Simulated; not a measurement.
# Calculations on C2H4FNO

Part 1: Relaxation

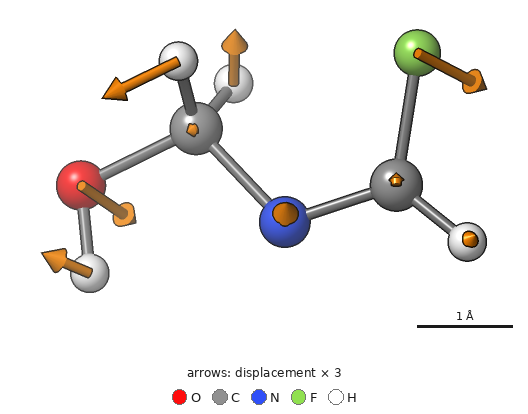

This is a relaxation of C$_{2}$H$_{4}$FNO. The starting structure is drawn; orange arrows show the displacements, magnified 3 times. The two geometries are superimposed by the best rigid fit.

The picture is a ball-and-stick view, seen at a tilt.

The run was meant to prepare an end point of a later path (hydrogen shift) calculation, from a guessed geometry; whether the relaxed structure still is that end point isn't judged here.

The calculation used RKS BHLYP-D4/6-31G*. Set-up: no spin polarisation; force threshold 0.02 eV/Å; at most 50 steps.

Q: What did the optimiser do to the structure, and how much energy did it gain?

A: After 17 accepted moves (19 points after the start) the energy has fallen by 9.85 kcal/mol. Largest force component: 5 eV/Å at the start, 0.0035 eV/Å at the end. The line search rejected the trial steps at points 3, 10 of the run, counted from 0. The atom that moves furthest after the best rigid fit is the F atom (0.36 Å). By element the largest moves are F 0.36 Å, O 0.34 Å, H 0.31 Å, N 0.14 Å, C 0.05 Å. Some distances before and after: C–F 1.410 → 1.338 Å, C–H 1.019 → 1.078 Å, C–N 1.276 → 1.236 Å, C–O 1.410 → 1.389 Å. Bond angles that change, for instance: N–C–F 115.3° → 124.3°, F–C–H 119.1° → 111.3°, N–C–H 109.5° → 112.6°. Among other motions, groups turn about C–O by about 45°, C–N by about 25°. Cost: 53 s on 2 threads of Intel(R) Xeon(R) Platinum 8488C (Sapphire Rapids) (shared host), peak memory 0.19 GiB.

Part 2: Relaxation

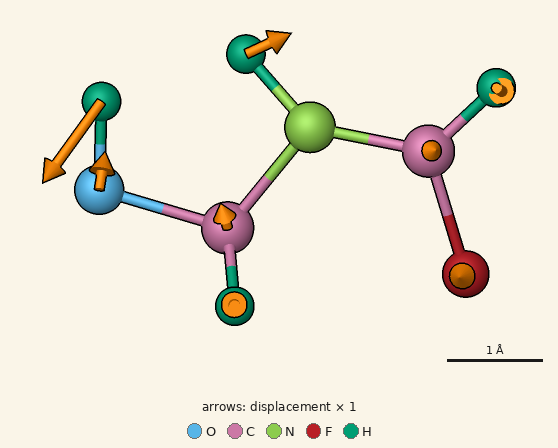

A relaxation of C$_{2}$H$_{4}$FNO. The starting structure is drawn; orange arrows show the displacements, at their true length. The two geometries are superimposed by the best rigid fit.

The picture is a ball-and-stick view, seen face on.

The run was meant to prepare an end point of a later path (hydrogen shift) calculation, from a guessed geometry; whether the relaxed structure still is that end point isn't judged here.

Theory: RKS BHLYP-D4/6-31G* in the program. Set-up: no spin polarisation; force threshold 0.02 eV/Å; at most 50 steps.

> Describe the change and its energy.

The energy falls by 202.4 kJ/mol in 15 accepted moves (18 points after the start). Largest force component: 5 eV/Å at the start, 0.011 eV/Å at the end. The line search rejected the trial steps at points 9, 12, 14 of the run, counted from 0. The largest move after the best rigid fit is that of an H atom, 1.09 Å. Largest moves by element: H 1.09 Å, F 0.53 Å, O 0.45 Å, C 0.33 Å, N 0.07 Å. Near-neighbour distances that change, for instance: C–N 1.436 → 1.298 Å, C–N 1.276 → 1.368 Å, C–H 1.019 → 1.083 Å, C–O 1.410 → 1.357 Å. Bond angles that change, for instance: C–N–H 142.6° → 114.6°, C–N–H 95.8° → 114.5°, O–C–H 105.8° → 121.6°.

Part 3: Path

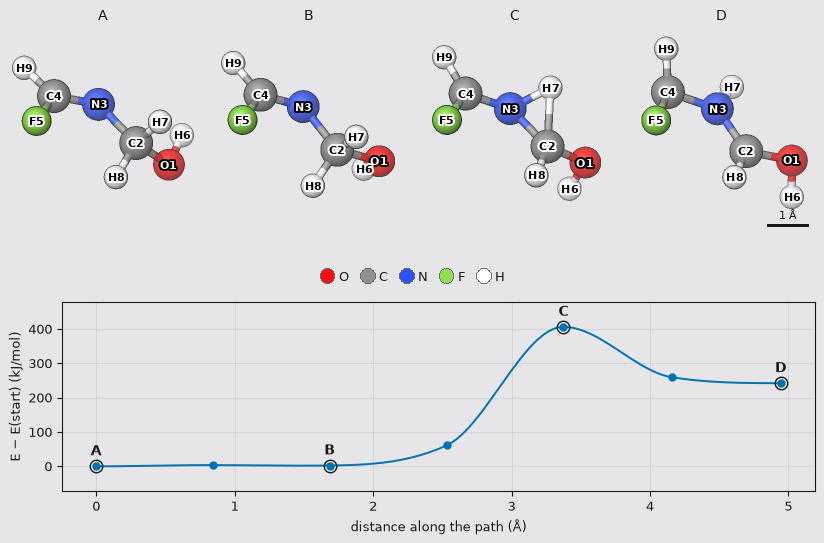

NEB run on C2H4FNO. Images are numbered from 0 (start) to 6 (end). Frames A to D are images 0, 2, 4, 6. The picture is a ball-and-stick view, seen from a free direction.

The calculation used an electronic-structure code, RKS BHLYP-D4/6-31G*. Set-up: 5 movable images; climbing image; force threshold 0.05 eV/Å; iteration limit 60; starting path through a guess of the saddle point.

Question: Describe the mechanism and the energy profile.

Answer: The path has more than one stage, and so few images may leave a stage unresolved. Breaking: C2–H7 (1.09 → 1.48 at the top → 1.95 Å). Forming: N3–H7 (2.06 → 1.13 at the top → 1.01 Å). Forward barrier 406.2 kJ/mol, backward barrier 164.1 kJ/mol, with image 4 at the top; the reaction energy is +242.1 kJ/mol. The band converged in 23 iterations. The largest component of the band force went from 27 to 0.03 eV/Å. The climbing image converged on the top of the path. Its vibrational analysis gives one imaginary mode (1726i cm⁻¹), as a transition state must have.
